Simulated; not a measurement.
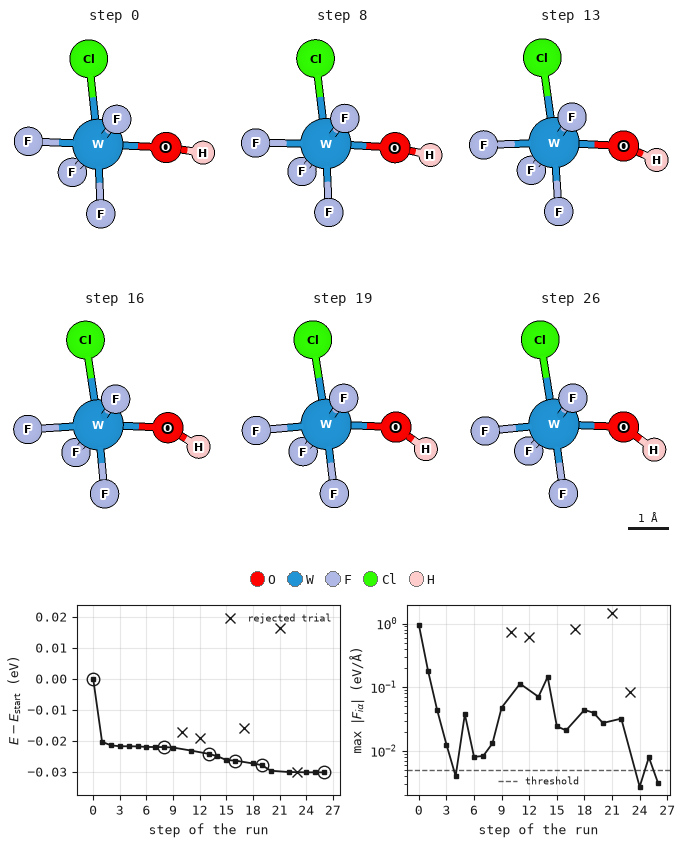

Frames of a relaxation of WHOClF₄, marked on the history of the run. The picture is a ball-and-stick view, seen at a tilt.

The start comes from GFN2-xTB.

Method: RKS PBE0-D4/def2-TZVP. Set-up: force threshold 0.005 eV/Å; at most 150 steps.

**Describe the path.**

After 21 accepted moves (26 points after the start) the energy has fallen by 0.030 eV. Largest force component: 0.96 eV/Å at the start, 0.0031 eV/Å at the end. The line search rejected the trial steps at points 10, 12, 17, 21, 23 of the run, counted from 0. The forces were under the threshold at step 4 (counted from 0), but the run went on from there. The H atom moves most after the best rigid fit: 0.41 Å. By element the largest moves are H 0.41 Å, F 0.20 Å, Cl 0.13 Å, O 0.11 Å, W 0.08 Å. Near-neighbour distances that change, for instance: O–W 1.801 → 1.836 Å, Cl–W 2.297 → 2.269 Å, F–W 1.829 → 1.845 Å, F–W 1.870 → 1.862 Å. Among the angles between lasting bonds that change: W–O–H 174.5° → 142.7°, O–W–F 179.6° → 172.0°, F–W–Cl 88.6° → 93.6°. Cost: 2.2 min on 4 threads of AMD EPYC 7R43 64-Core, on a shared host. From step 0 to 8: the H atom moves most (0.07 Å), energy −0.022 eV. From step 8 to 13: the H atom moves most (0.13 Å), energy −0.002 eV. From step 13 to 16: the H atom moves most (0.11 Å), energy −0.002 eV. From step 16 to 19: the H atom moves most (0.09 Å), energy −0.001 eV. From step 19 to 26: the H atom moves most (0.15 Å), energy −0.002 eV.

```csv
step,"E − E(0), eV","largest force component, eV/Å",note
0,0.0000,0.9605,
1,-0.0203,0.1814,
2,-0.0215,0.0434,
3,-0.0217,0.0126,
4,-0.0218,0.0040,
5,-0.0218,0.0377,
6,-0.0220,0.0081,
7,-0.0220,0.0083,
8,-0.0220,0.0132,
9,-0.0222,0.0481,
10,-0.0173,0.7388,rejected
11,-0.0231,0.1136,
12,-0.0190,0.6255,rejected
13,-0.0242,0.0709,
14,-0.0250,0.1454,
15,-0.0262,0.0244,
16,-0.0264,0.0210,
17,-0.0157,0.8323,rejected
18,-0.0273,0.0441,
19,-0.0278,0.0396,
20,-0.0296,0.0275,
21,0.0164,1.4439,rejected
22,-0.0301,0.0322,
23,-0.0300,0.0833,rejected
24,-0.0302,0.0027,
25,-0.0302,0.0079,
26,-0.0302,0.0031,
```
